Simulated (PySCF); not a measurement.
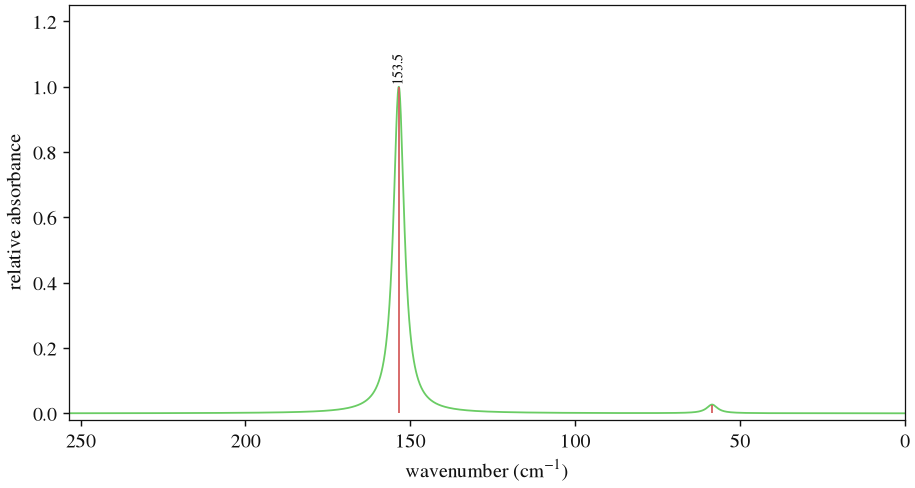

Unscaled harmonic wavenumbers and double-harmonic intensities, B3LYP/def2-SVPD (ECP), PySCF 2.14.0, isolated molecule. Structures are the lowest points that the searches found. Degenerate modes count as one line, with their intensities summed. Lorentzian lines of 4 cm⁻¹ full width. Close modes add up in the curve.

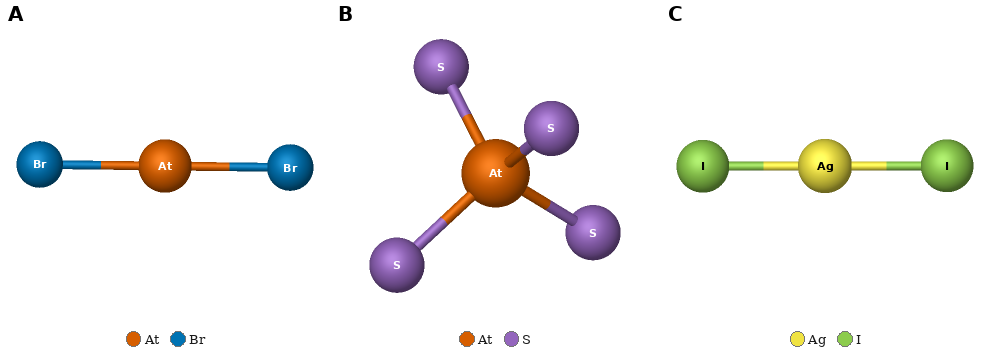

### Which molecule gives this infrared spectrum? Choose among the lettered structures. Charge and spin: A −1 singlet; B −1 singlet; C −1 singlet.

Structure A, AtBr₂⁻, singlet. It has its most intense lines at 153.5 cm⁻¹.

Known limits of this run: spin-orbit coupling is left out, and with At it can shift these values; double-zeta basis on some or all atoms.

Time and hardware: 3 of the runs behind this (PySCF; inputs of 3 to 5 atoms) took 18 to 38 s of wall time each, on 2 to 4 threads of various AMD EPYC, Arm Neoverse and Intel Xeon processors. The hosts were shared with other jobs, which can slow a run.
